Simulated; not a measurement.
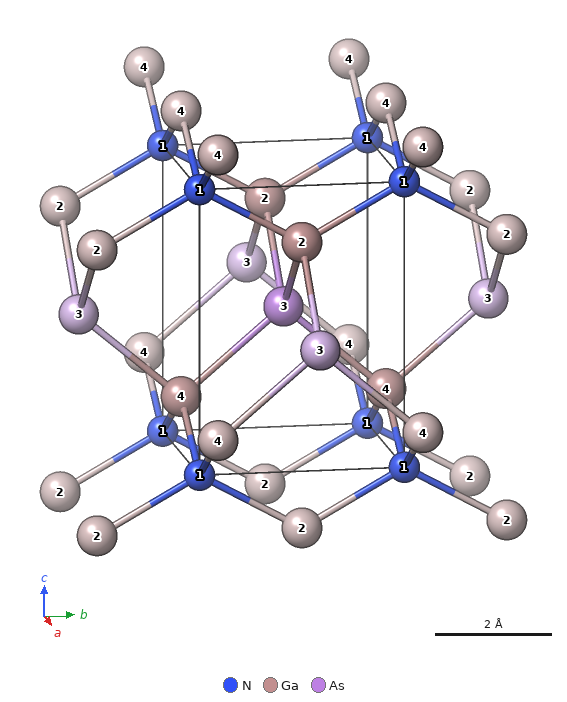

*The structure (ball-and-stick view of the cell of the calculation, seen slightly off an axis; neighbours outside the cell are drawn fainter; atoms are numbered from 1 in the order of the input). An atom can appear more than once, as a periodic image.*

Near neighbours in the periodic cell (some may lie outside the picture): N has 4 Ga at 2.06 Å; Ga has 2 As at 2.36 Å and 2 N at 2.06 Å; As has 4 Ga at 2.36 Å.

## Run report: Ga2AsN, Wannier-function calculation (part 1 of 2)

- system: Ga2AsN (P-4m2, 4 atoms in the cell)
- method: maximally localised Wannier functions of PBE bands, plane waves, PAW, no spin polarisation

The structure was built on a prototype by a generator; it need not be a known phase. The geometry comes from this level: r2SCAN. It belongs to a series of runs on one base structure; here: all s p, disentangled. Figures and captions count atoms from 1; the log counts them from 0 in places.

The program's output:
```
scf.n_extra_bands = 16 over 23 filled bands (N_el = 46.0): the run solves 39 bands
Engine: dft, aarch64-unknown-linux-gnu
Pseudopotentials: kind: paw
Pseudopotential: N, paw, valence charge 5, recommended cutoff 420 eV (normal), N.paw
Pseudopotential: Ga, paw, valence charge 13, recommended cutoff 420 eV (normal), Ga.paw
Pseudopotential: As, paw, valence charge 15, recommended cutoff 420 eV (normal), As.paw
Functional definition: PBE
  parameter kappa = 0.804
  parameter beta = 0.06672455060314922
  exchange = pbe_x(kappa = kappa, mu = beta*pi^2/3)
  correlation = pbe_c(beta = beta)
Crystal: 4 atoms, lattice volume = 65.770 Å³
Basis set: ecut = 420 eV, 1273 PW (Γ)
Bands: 39, of which v1, the nominal top of the filled ones, is band 23 counted from 1 (22 counted from 0)
Symmetry: 8 space group operations
Space group: P-4m2 (ITA 115), of the structure as read, at distance tolerance 4.0e-5 Å
k-points: 30 of 144 (time reversal used)
Non-local potential: N, projectors of the file, l = 0: 2, l = 1: 2, l = 2: 1
Non-local potential: Ga, projectors of the file, l = 0: 2, l = 1: 2, l = 2: 3, l = 3: 1
Non-local potential: As, projectors of the file, l = 0: 2, l = 1: 2, l = 2: 3, l = 3: 1
PAW form: soft (Blöchl's): semilocal exchange-correlation on the pseudo side does not see the compensation charge
PAW one-centre angular grid: N, 110 points (default); XC on 64 Gauss nodes
PAW one-centre angular grid: Ga, 590 points (default); XC on 64 Gauss nodes
PAW one-centre angular grid: As, 590 points (default); XC on 64 Gauss nodes
Initial density: superposition of atomic densities (neutral atoms: chi_scale 0, normalization atom), corrected by the library's trained network
Initial wavefunctions: pseudopotential atomic-orbital guess
Functional: x = pbe(κ = 0.804, μ = 0.2195149727645171), c = pbe(β = 0.06672455060314922)
SCF iter   1: F=—  HF=-12806.460052 eV  |F-HF|=—  |Δ(HF+E_count)|=         —  Δρ=4.35e-3  dr2=2.70e-2  ethr=1.77e-3  ⟨swp⟩=6.0  Hψ=5520  notcnv=0  defer=51
preconditioner: auto → Resta (q_TF=auto, 2.570 Å⁻¹)  ε∞=2.7  [insulator: Δε(μ)=0.213 eV  Ē_g=20.846 eV  σ=0.020 eV  W_gap=0.69  n_scr=20 (ndim 8)  ℏωp=27.5 eV  f_vac=0.023  D(μ)=0.54/eV (n_scr^D=0)  ε∞_Penn≈2.7]
SCF iter   2: F=—  HF=-12806.454975 eV  |F-HF|=—  |Δ(HF+E_count)|=   5.08e-3  Δρ=2.55e-3  dr2=3.77e-3  ethr=5.86e-5  ⟨swp⟩=2.0  Hψ=1594  notcnv=0  defer=298
preconditioner: auto → LDOS  [insulator: Δε(μ)=0.130 eV  Ē_g=20.863 eV  σ=0.020 eV  W_gap=0.75  n_scr=20 (ndim 8)  ℏωp=27.5 eV  f_vac=0.022  D(μ)=0.60/eV (n_scr^D=2)  ε∞_Penn≈2.7  β→1.0]
SCF iter   3: F=—  HF=-12806.454424 eV  |F-HF|=—  |Δ(HF+E_count)|=   5.52e-4  Δρ=1.13e-3  dr2=9.26e-4  ethr=8.20e-6  ⟨swp⟩=2.3  Hψ=1665  notcnv=0  defer=298
SCF iter   4: F=—  HF=-12806.454277 eV  |F-HF|=—  |Δ(HF+E_count)|=   1.47e-4  Δρ=3.46e-4  dr2=9.87e-5  ethr=2.01e-6  ⟨swp⟩=2.0  Hψ=982  notcnv=0  defer=298
SCF iter   5: F=—  HF=-12806.454257 eV  |F-HF|=—  |Δ(HF+E_count)|=   1.95e-5  Δρ=9.65e-5  dr2=6.64e-6  ethr=2.15e-7  ⟨swp⟩=2.4  Hψ=1421  notcnv=0  defer=298
SCF iter   6: F=—  HF=-12806.454256 eV  |F-HF|=—  |Δ(HF+E_count)|=   7.16e-7  Δρ=1.40e-5  dr2=1.04e-7  ethr=1.44e-8  ⟨swp⟩=2.3  Hψ=1443  notcnv=0  defer=298
SCF iter   7: F=-12806.454256 eV  HF=-12806.454256 eV  |F-HF|=6.09e-10  |Δ(HF+E_count)|=   2.61e-8  Δρ=3.24e-6  dr2=4.30e-9  ethr=2.17e-10  ⟨swp⟩=8.3  Hψ=5192  notcnv=0
SCF 1 converged in 7 iterations: F = -12806.454256 eV  dr2 = 4.30e-9
  greatest PAW one-centre occupation: 0.999 electrons in one spin orbital (limit 2), on the As atom at site 2 (counted from 0), in its partial waves of l = 2
NSCF: frozen V_eff on 93 k-points
NSCF: frozen V_eff on 33 k-points
the Wannier pass solved 33 of the 144 points of its mesh, and has the states at the others by symmetry: states obtained by the crystal's operations at points that were solved too leave a residual of 2.33e-13 eV (read by the count's bands and the next), within 6.67e-6 eV
NSCF: frozen V_eff on 33 k-points
the Wannier pass solved 33 of the 144 points of its mesh, and has the states at the others by symmetry: states obtained by the crystal's operations at points that were solved too leave a residual of 3.85e-13 eV (read by the count's bands and the next), within 6.67e-6 eV
SCF converged after 7 iterations
Free energy (F): -12806.454256 eV
Harris-Foulkes:  -12806.454256 eV  (|F-HF|=6.09e-10)
Internal energy: -12806.453400 eV  (E = F + TS)
E sigma→0 (E₀):  -12806.453828 eV
Entropy (-TS):   -0.000856 eV (-0.214 meV/atom)
Fermi energy:    9.705975 eV
--- Per-component energies (eV) ---
  E_band       = -301.464615
  E_kinetic    = 464.625154
  E_local      = -5730.251799  (includes V_loc(G=0)·N_el)
  E_nonlocal   = 228.170190
  E_hartree    = 2811.698349
  E_xc         = -277.030626
  E_vxc        = -271.295906  (∫ρ·V_xc dr)
  E_paw        = -5943.926961  (= ΣΔE_a)
  E_vpaw       = -616.106271  (= ΣTr[D̂ρ^β])
  E_aug_tail   = -0.000162  (compensation charges beyond the density's cutoff)
  E_ewald      = -4359.737546
  E_smearing   = -0.000856  (= −TS)
  E_closure    = 0.000000  (closes the sum)
  Σ components = -12806.454256   (vs F -12806.454256, Δ=0.00e0)
--- Band table (eV; the first three rows and the last of 30) ---
  k-point 0: bands = ["-25.2663", "-25.2655", "-25.2655", "-25.2254", "-25.2099", "-6.3656", "-5.3638", "-5.3638", "-5.3320", "-5.2707", "-5.2376", "-5.2126", "-5.2126", "-5.1996", "-5.1401", "-4.9946", "-1.7101", "2.6608", "5.8185", "5.8185", "8.5680", "8.8842", "9.6855", "9.6855", "12.3305", "12.8234", "15.3244", "15.3329", "15.3329", "19.4036", "19.8690", "19.8690", "20.4092", "22.5164", "22.7937", "24.0050", "24.1065", "24.1065", "25.4457"]
  k-point 1: bands = ["-25.2662", "-25.2655", "-25.2655", "-25.2254", "-25.2099", "-6.3495", "-5.3546", "-5.3546", "-5.3542", "-5.2907", "-5.2418", "-5.2241", "-5.2241", "-5.1980", "-5.1417", "-4.7849", "-2.2193", "3.3518", "5.9591", "5.9591", "7.1435", "9.3216", "9.3216", "10.3206", "12.6419", "13.2647", "14.3962", "15.7072", "15.7072", "19.0565", "19.7460", "19.8483", "19.8483", "21.0974", "23.0756", "24.2904", "24.2904", "25.0122", "25.7352"]
  k-point 2: bands = ["-25.2662", "-25.2655", "-25.2655", "-25.2254", "-25.2099", "-6.3341", "-5.3764", "-5.3434", "-5.3434", "-5.2847", "-5.2515", "-5.2375", "-5.2375", "-5.1962", "-5.1435", "-4.5328", "-2.7297", "4.2015", "6.1236", "6.1236", "6.1607", "8.9587", "8.9587", "11.5401", "12.3657", "13.7360", "14.2227", "16.0761", "16.0761", "17.1289", "18.7584", "19.7278", "19.7278", "22.9525", "23.6215", "24.5921", "25.9063", "25.9063", "25.9327"]
  k-point 29: bands = ["-25.2668", "-25.2668", "-25.2633", "-25.2173", "-25.2124", "-6.1528", "-5.4877", "-5.3782", "-5.2776", "-5.2776", "-5.2108", "-5.2108", "-5.1680", "-5.1680", "-5.1641", "-3.5198", "-0.2174", "2.6921", "2.6921", "5.3265", "5.5047", "5.5047", "5.7553", "13.6245", "13.8433", "13.8433", "15.2092", "16.2115", "16.4588", "18.7831", "18.7831", "19.8017", "19.8017", "25.0478", "26.1052", "26.2780", "26.3296", "26.3296", "27.3986"]
Wannier search: line search 1 of at most 3000: gauge-dependent spread (as the search counts it) 9.1619916 Å², largest recent change 3.5e0 Å² and fall left 9.7e-3 Å² against conv_tol 1.0e-8 Å², 0 stops escaped
```

File rho_z.tsv:
```
# z_ang	rho[e/angstrom^3]
# format = dft-planar-average/11
# lattice	3.603932580	0.000000000	0.000000000
# lattice	0.000000000	3.603932580	0.000000000
# lattice	0.000000000	0.000000000	5.063769310
# sites	4
# site	7	0.000000000	0.000000000	0.000000000
# site	31	0.000000000	1.801966290	4.059257319
# site	33	1.801966290	1.801966290	2.531884655
# site	31	1.801966290	0.000000000	1.004511991
0.000000	4.813951e-1
0.140660	4.755120e-1
0.281321	4.555929e-1
0.421981	4.398621e-1
0.562641	5.024212e-1
0.703301	7.456014e-1
0.843962	1.148939e0
0.984622	1.407400e0
1.125282	1.234490e0
1.265942	8.039924e-1
1.406603	4.668688e-1
1.547263	3.173073e-1
1.687923	2.783433e-1
1.828583	2.960888e-1
1.969244	3.807136e-1
2.109904	5.770142e-1
2.250564	8.965989e-1
2.391224	1.231894e0
2.531885	1.380015e0
2.672545	1.231894e0
2.813205	8.965989e-1
2.953865	5.770142e-1
3.094526	3.807136e-1
3.235186	2.960888e-1
3.375846	2.783433e-1
3.516506	3.173073e-1
3.657167	4.668688e-1
3.797827	8.039924e-1
3.938487	1.234490e0
4.079147	1.407400e0
4.219808	1.148939e0
4.360468	7.456014e-1
4.501128	5.024212e-1
4.641789	4.398621e-1
4.782449	4.555929e-1
4.923109	4.755120e-1
```

File v_z.tsv:
```
# z_ang	v_es[eV]	v_tot[eV]
# format = dft-planar-average/11
# xc	pbe
# density_cutoff_ev	1680
# datasets	N=:simpson_from_first_knot:soft	Ga=:simpson_from_first_knot:soft	As=:simpson_from_first_knot:soft
# lattice	3.603932580	0.000000000	0.000000000
# lattice	0.000000000	3.603932580	0.000000000
# lattice	0.000000000	0.000000000	5.063769310
# sites	4
# site	7	0.000000000	0.000000000	0.000000000
# site	31	0.000000000	1.801966290	4.059257319
# site	33	1.801966290	1.801966290	2.531884655
# site	31	1.801966290	0.000000000	1.004511991
0.000000	3.550193e0	-6.982148e0
0.140660	3.625758e0	-6.912702e0
0.281321	3.946847e0	-6.584427e0
0.421981	4.549626e0	-5.961935e0
0.562641	5.235696e0	-5.222342e0
0.703301	5.683677e0	-4.670086e0
0.843962	5.776374e0	-4.457949e0
0.984622	5.797504e0	-4.317208e0
1.125282	5.897527e0	-4.090239e0
1.265942	6.077320e0	-3.763472e0
1.406603	6.338365e0	-3.353329e0
1.547263	6.549884e0	-3.016732e0
1.687923	6.605504e0	-2.915919e0
1.828583	6.702841e0	-2.878805e0
1.969244	7.013511e0	-2.732121e0
2.109904	7.519518e0	-2.459113e0
2.250564	8.148841e0	-2.036334e0
2.391224	8.678895e0	-1.632719e0
2.531885	8.884252e0	-1.468342e0
2.672545	8.678895e0	-1.632719e0
2.813205	8.148841e0	-2.036334e0
2.953865	7.519518e0	-2.459113e0
3.094526	7.013511e0	-2.732121e0
3.235186	6.702841e0	-2.878805e0
3.375846	6.605504e0	-2.915919e0
3.516506	6.549884e0	-3.016732e0
3.657167	6.338365e0	-3.353329e0
3.797827	6.077320e0	-3.763472e0
3.938487	5.897527e0	-4.090239e0
4.079147	5.797504e0	-4.317208e0
4.219808	5.776374e0	-4.457949e0
4.360468	5.683677e0	-4.670086e0
4.501128	5.235696e0	-5.222342e0
4.641789	4.549626e0	-5.961935e0
4.782449	3.946847e0	-6.584427e0
4.923109	3.625758e0	-6.912702e0
```

File wannier.spreads.toml:
```
omega_i_ang2 = 19.370465913963244
omega_d_ang2 = 0.03065102695687704
omega_od_ang2 = 2.73076792597203
omega_total_ang2 = 22.13188486689215
least_projectability = 0.8147311770245393
b_vectors_match_mmn = true
n_iter = 45
converged = true
rejected_fitted_steps = 1
dis_converged = true
dis_n_iter = 243
dis_n_moved = 0
dis_level_miss = 0.002632820627588275

[[wannier]]
r = [0.29135934087836807, 0.00000020778188792049864, -0.1986724559715485]
spread = 0.7068327966548229

[[wannier]]
r = [0.000001963911960646667, 0.2913574887009932, 0.1986742727788473]
spread = 0.7068333225241045

[[wannier]]
r = [-0.2913600205662167, 0.0000034895940436678238, -0.19867034747235285]
spread = 0.7068336904549899

[[wannier]]
r = [-0.0000013109101687034802, -0.29136126107346105, 0.1986685381612407]
spread = 0.7068337888784423

[[wannier]]
r = [1.281075148685643, 1.801965072050439, 2.192241156445473]
spread = 1.4922716754714376

[[wannier]]
r = [1.8019655045091783, 2.3228582165018086, 2.8715269369604655]
spread = 1.4922717154866412

[[wannier]]
r = [2.322857928413349, 1.80196616470354, 2.192241857554713]
spread = 1.4922717162256056

[[wannier]]
r = [1.8019665953037562, 1.281075753269117, 2.871528679960878]
spread = 1.4922723229864747

[[wannier]]
r = [2.4621177378110883, -0.00000003639174549862555, 1.49902292438736]
spread = 1.6537936052749522

[[wannier]]
r = [-0.00000008667269239229802, 2.46211762284792, 3.564746293876971]
spread = 1.6537936151737753

[[wannier]]
r = [1.1418149962566881, 0.0000002926676171969732, 1.4990231293296683]
spread = 1.6537936729527494
```

The run behind this (4 atoms in its input) needed 12 s of wall time on 4 threads of Arm Neoverse V1, with a peak memory of 0.52 GiB. The command was `dft run input.yaml --threads 4 --pin off --max-ram 3686MiB --backend cpu --events-out ev --progress --plain --runs-dir out`. The host was shared, so the time is rough. The program was a development build.
